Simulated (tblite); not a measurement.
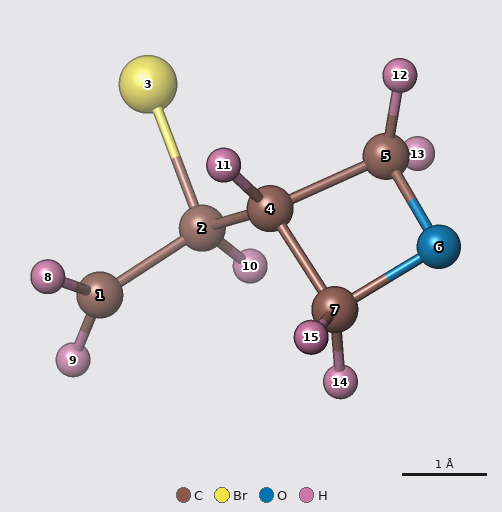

This is the input geometry for a relaxation of C$_{5}$H$_{8}$BrO (multiplicity 2). A ball-and-stick model, seen at a tilt.

Computed with GFN2-xTB geometry optimisation, gas phase in tblite.

```xyz
15

C     1.9799    0.5710    0.6042
C     1.0492   -0.4290   -0.0014
Br    1.5258   -2.1548    0.8099
C    -0.3848   -0.0945    0.3268
C    -1.4564   -0.9139   -0.4023
O    -2.1067    0.2949   -0.8781
C    -0.9817    1.0948   -0.4262
H     1.8534    0.9189    1.6317
H     2.8340    0.9207    0.0428
H     1.2269   -0.5327   -1.0626
H    -0.5950   -0.0461    1.4116
H    -2.1202   -1.5085    0.2299
H    -1.1180   -1.5194   -1.2426
H    -0.4015    1.4721   -1.2739
H    -1.3094    1.9345    0.2084
```

### Predict the outcome.

After 116 geometry steps the energy has fallen by 0.626 eV. The atom that moves furthest after the best rigid fit is H9 (0.91 Å). Largest moves by element: H 0.91 Å, C 0.69 Å, Br 0.63 Å, O 0.28 Å. Among the contacts that change: C2–Br3 1.966 → 3.189 Å, Br3–C4 2.851 → 3.806 Å, C1–C2 1.494 → 1.341 Å, C2–C4 1.509 → 1.475 Å. Bonds break, among them: C2–Br3 (1.97 → 3.19 Å). Bond angles that change, for instance: C1–C2–C4 110.8° → 123.8°, C1–C2–H10 111.1° → 120.1°, C4–C2–H10 113.0° → 116.0°.

The structure at the end:

```xyz
15

C     2.0331    0.1396    0.6901
C     1.0097    0.2409   -0.1707
Br    1.9332   -2.6237    0.8828
C    -0.4051    0.3105    0.2422
C    -1.2940   -0.8523   -0.2649
O    -2.1310    0.0393   -0.9962
C    -1.3469    1.1699   -0.6229
H     1.8787    0.2059    1.7544
H     3.0538    0.0916    0.3523
H     1.1913    0.2014   -1.2369
H    -0.4968    0.4858    1.3136
H    -1.8396   -1.3868    0.5155
H    -0.7838   -1.5668   -0.9159
H    -0.8735    1.6409   -1.4897
H    -1.9337    1.9119   -0.0755
```

The end point in the same view:

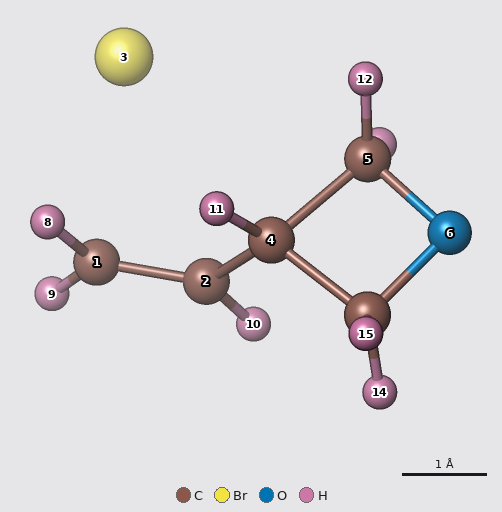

Timing: the GFN2-xTB geometry optimisation behind this (15 atoms in its input) needed 0.7 s of wall time on one thread of Arm Neoverse V2, with a peak memory of 0.18 GiB. The host was shared with other jobs.
